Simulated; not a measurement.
# Which axis? Three views of CsPbCl₃

CsPbCl₃ in the tetragonal space group I4/mcm, with a = 7.967 Å and c = 11.595 Å. This is the relaxed structure, by PBE.

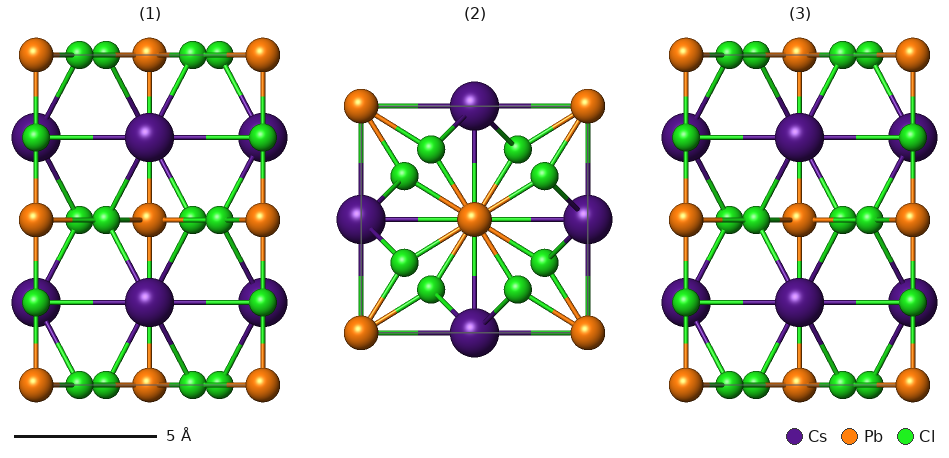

## Exercises

1. Which panel looks down c?

## Answers

1. Panel (2). Down c the outline of a tetragonal cell is a square, 7.97 Å on a side. The other two show rectangles of 7.97 by 11.60 Å.

Atoms that lie behind one another merge in such a view: the 45 balls drawn show at 27 places down a, 27 places down b and 17 places down c.

This arrangement was built for the calculation; it isn't taken from a measured crystal.

The run (cell relaxation, PBE, CsPbCl3, 10 atoms, k-mesh 6×6×6, cutoff 420 eV) took 14 s on 8 threads of Arm Neoverse V1, shared host.
